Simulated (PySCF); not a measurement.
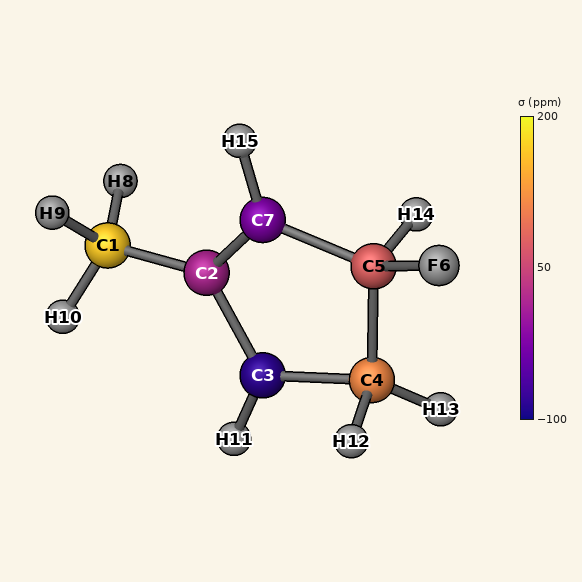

Atoms are coloured by their isotropic NMR shieldings (C only, the others grey). Charge +1, singlet. Geometry: a distorted geometry made from a computed GFN2-xTB structure, not a minimum. Method: GIAO PBE0/pcSseg-1 NMR shielding, non-relativistic, gas phase (PySCF 2.14.0).

List the isotropic NMR shieldings of the C atoms.

```
atom  σ (ppm)
  C1    167.6
  C2     17.5
  C3    −83.0
  C4    116.2
  C5     79.2
  C7    −23.2
```

Timing: the PBE0/pcSseg-1 NMR shielding run behind this (15 atoms in its input) took 22 s of wall time on one thread (processor not recorded).
